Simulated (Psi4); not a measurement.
# [C3H5]− (SMILES C=C[CH2-]) at PBE0/cc-pVQZ-F12 (density fitting, sweep point 3)

What is the vertical ionisation energy of [C3H5]− at PBE0/cc-pVQZ-F12 (density fitting, sweep point 3)? 

The results are computed with Psi4 1.11.

**1. The structure to begin with**

[C3H5]− has 8 atoms, charge -1, and is taken as a singlet. SMILES: `C=C[CH2-]`. The coordinates come from a GFN2-xTB relaxation. This is one conformer, not always the lowest.

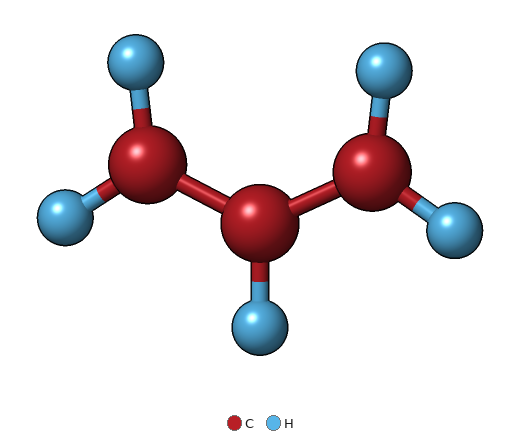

The structure, seen from a chosen angle (carbon red, hydrogen blue).

**2. A single-point energy at PBE0/cc-pVQZ-F12 (density fitting, sweep point 3)**

Input file calc.dat:

```
memory 1.6 GB

molecule {
  -1 1
  C     -0.442920     0.972840    -0.656060
  C      0.234840     0.220100     0.271580
  C      0.265400    -1.142430     0.444810
  H     -1.078560     0.521640    -1.409180
  H     -0.368470     2.055030    -0.681190
  H      0.847520     0.794620     0.981140
  H     -0.302810    -1.815020    -0.187050
  H      0.845000    -1.606780     1.235950
  units angstrom
  symmetry c1
}

set basis cc-pVQZ-F12
set reference rks
set puream true
set scf_type df
set dft_radial_points 99
set dft_spherical_points 590

E, wfn = energy("pbe0", return_wfn=True)
print_variables()
```

On the command line:

```sh
$ psi4 -n 1 calc.dat calc.out
```

calc.out:

```text
[...]
  Running in c1 symmetry.
[...]
  Nuclear repulsion =   64.952743080354139
[...]
  Multiplicity = 1
[...]
  Nalpha       = 12
  Nbeta        = 12
[...]
    Number of basis functions: 431
[...]
   @DF-RKS iter   1:  -116.55351017047009   -1.33570e-01   2.43762e-03 DIIS/ADIIS
[...]
   @DF-RKS iter   9:  -117.17367127049619   -1.55438e-07   7.37787e-07 DIIS
[...]
    Orbital Energies [Eh]
    ---------------------
    Doubly Occupied:
       1A    -10.015447     2A     -9.974575     3A     -9.974527
       4A     -0.583610     5A     -0.461657     6A     -0.346565
       7A     -0.264653     8A     -0.222644     9A     -0.171345
      10A     -0.142899    11A     -0.099633    12A      0.048360
[...]
  @DF-RKS Final Energy:  -117.17367127049619
   => Energetics <=
    Nuclear Repulsion Energy =             64.9527430803541392
    One-Electron Energy =                -289.9807841161103283
    Two-Electron Energy =                 121.6425284960623827
    DFT Exchange-Correlation Energy =     -13.7881587308023779
    Empirical Dispersion Energy =           0.0000000000000000
    VV10 Nonlocal Energy =                  0.0000000000000000
    Total Energy =                       -117.1736712704961860
[...]
 Multipole Moments:
 ------------------------------------------------------------------------------------
     Multipole            Electronic (a.u.)      Nuclear  (a.u.)        Total (a.u.)
 ------------------------------------------------------------------------------------
 L = 1.  Multiply by 2.5417464519 to convert [e a0] to [Debye]
 Dipole X            :          0.2652738           -0.1257003            0.1395735
 Dipole Y            :          0.2480794           -0.1107663            0.1373131
 Dipole Z            :          0.3035887           -0.1323011            0.1712876
 Magnitude           :                                                    0.2601443
[...]
```

Wall time 2.2 min (1 thread of Intel Xeon Platinum 8488C (Sapphire Rapids), shared host); peak memory 1.5 GiB.

**3. Doublet neutral C3H5 at the same level**

Input file job.in:

```
memory 1600 MB

molecule molecule1 {
  0 2
  C     -0.442920     0.972840    -0.656060
  C      0.234840     0.220100     0.271580
  C      0.265400    -1.142430     0.444810
  H     -1.078560     0.521640    -1.409180
  H     -0.368470     2.055030    -0.681190
  H      0.847520     0.794620     0.981140
  H     -0.302810    -1.815020    -0.187050
  H      0.845000    -1.606780     1.235950
  units angstrom
  symmetry c1
}

set globals {
  basis                cc-pVQZ-F12
  reference            uks
  puream               true
  scf_type             df
  dft_radial_points    99
  dft_spherical_points 590
  maxiter              150
}

energy("pbe0")
```

On the command line:

```sh
$ psi4 job.in job.out -n 1
```

job.out:

```text
[...]
  Running in c1 symmetry.
[...]
  Nuclear repulsion =   64.952743080354139
[...]
  Multiplicity = 2
[...]
  Nalpha       = 12
  Nbeta        = 11
[...]
    Number of basis functions: 431
[...]
   @DF-UKS iter   1:  -116.83893823758284   -4.18998e-01   1.80577e-03 DIIS/ADIIS
[...]
   @DF-UKS iter   9:  -117.16060873035050   -4.37493e-08   2.57025e-07 DIIS
[...]
   @S^2 Observed:                7.881442809E-01
[...]
    Orbital Energies [Eh]
    ---------------------
    Alpha Occupied:
       1A    -10.233200     2A    -10.233068     3A    -10.230612
       4A     -0.822573     5A     -0.711119     6A     -0.574135
       7A     -0.494857     8A     -0.456959     9A     -0.404623
      10A     -0.363567    11A     -0.344292    12A     -0.219940
    Alpha Virtual:
      13A      0.007826    14A      0.018501    15A      0.019735
      16A      0.021840    17A      0.044285    18A      0.047622
      19A      0.051527    20A      0.061207    21A      0.070227
      22A      0.082289    23A      0.084666    24A      0.101360
      25A      0.112926    26A      0.115839    27A      0.148600
[...]
  @DF-UKS Final Energy:  -117.16060873035050
   => Energetics <=
    Nuclear Repulsion Energy =             64.9527430803541392
    One-Electron Energy =                -284.6468259484126406
    Two-Electron Energy =                 116.1593355224663924
    DFT Exchange-Correlation Energy =     -13.6258613847583945
    Empirical Dispersion Energy =           0.0000000000000000
    VV10 Nonlocal Energy =                  0.0000000000000000
    Total Energy =                       -117.1606087303505035
[...]
 Multipole Moments:
 ------------------------------------------------------------------------------------
     Multipole            Electronic (a.u.)      Nuclear  (a.u.)        Total (a.u.)
 ------------------------------------------------------------------------------------
 L = 1.  Multiply by 2.5417464519 to convert [e a0] to [Debye]
 Dipole X            :          0.1284881           -0.1257003            0.0027878
 Dipole Y            :          0.1161647           -0.1107663            0.0053984
 Dipole Z            :          0.1402318           -0.1323011            0.0079306
 Magnitude           :                                                    0.0099905
[...]
```

Wall time 3.9 min (1 thread of Intel Xeon Platinum 8488C (Sapphire Rapids), shared host); peak memory 1.4 GiB.

**4. Outcome**

At PBE0/cc-pVQZ-F12 (density fitting, sweep point 3):

| quantity | value |
| --- | --- |
| singlet [C3H5]−: total energy | -117.17367 Eh |
| singlet [C3H5]−: HOMO energy | 1.32 eV |
| singlet [C3H5]−: LUMO energy | 3.36 eV |
| singlet [C3H5]−: HOMO–LUMO gap (to an unbound level, set by the basis) | 2.04 eV |
| doublet neutral C3H5: total energy | -117.16061 Eh |
| doublet neutral C3H5: dipole moment | 0.03 D |
| doublet neutral C3H5: HOMO energy (highest over α and β) | -5.98 eV |
| doublet neutral C3H5: LUMO energy (lowest over α and β) | -2.13 eV |
| doublet neutral C3H5: ⟨S²⟩ | 0.788 |
| vertical detachment energy (to the doublet neutral) | 0.355 eV |

In words: The vertical ionisation energy comes to 0.36 eV (34.3 kJ/mol). The negative HOMO energy of the first species, -1.32 eV, lies 1.67 eV below that difference. The HOMO (singlet [C3H5]−) lies at positive energy, 1.32 eV; only total energies tell whether the electron is bound.
